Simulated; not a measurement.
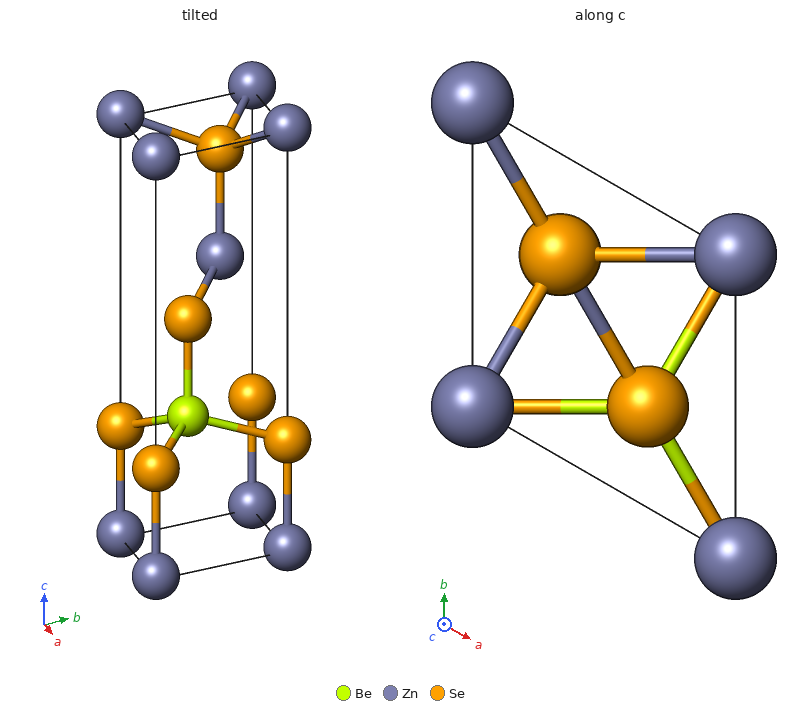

Structure drawing (ball-and-stick), viewed slightly off an axis and along the c axis. The conventional unit cell is outlined; an atom on or near a face, edge or corner is repeated at each equivalent position. Cell: a = 3.92 Å, b = 3.92 Å, c = 9.65 Å, α = 90.00°, β = 90.00°, γ = 120.00°.

Its origin is a structure type filled with these elements by a generator (whether the compound takes this form wasn't checked). Earlier steps of the study may have refined or changed the cell and positions. The program was used for an electronic-structure calculation on it.

> Describe the arrangement of the atoms.

Its composition is BeZn$_{2}$Se$_{3}$. Space group: P3m1 (No. 156). Lattice: primitive hexagonal. One cell contains 1 Be, 2 Zn, 3 Se, 6 atoms in all. Each Be atom has four Se in a tetrahedral arrangement at about 2.2 to 2.4 Å around it. Around each Zn lie four Se in a tetrahedral arrangement at about 2.4 Å. Se takes three kinds of site: 1b with four Zn in a tetrahedral arrangement at about 2.4 Å; 1c with three Zn and one Be in a distorted tetrahedral arrangement (about 2.4 Å to Zn, 2.2 Å to Be); 1a with three Be and one Zn in a tetrahedral arrangement (about 2.4 Å to Be, 2.5 Å to Zn). The bonds build a three-dimensional framework.

Computational set-up: DFT PBE, scalar-relativistic, plane waves, PAW, a plane-wave cutoff of 420 eV, a 12×12×4 grid in reciprocal space, Gaussian smearing of 0.02 eV, no spin polarisation.

> Does it come out as a metal, or with a gap?

A semiconductor at this level, with a gap of 1.75 eV, direct.

> Give the Bader charge of each element.

Be +1.56 e; Zn +0.74 e; Se -1.33 to -0.75 e.

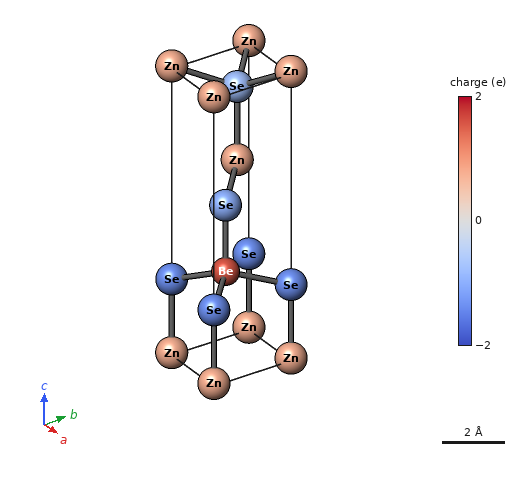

The atoms coloured by those charges. The run's cell of 6 atoms is drawn.

> Does this geometry sit at a stationary point of the energy?

Yes. The largest force is 0.01 eV/Å. The pressure is 0.0 GPa, close to zero.

Timing: the PBE single point behind this (6 atoms in its input) took 3.9 min (wall time) on one thread of Arm Neoverse V2, with a peak memory of 0.95 GiB. Launch command: `dft run input.yaml --threads 1 --pin off --max-ram 2560MiB --backend cpu --events-out ev --progress --plain --runs-dir out`. The host was shared, so the time is rough. The program was a development build.
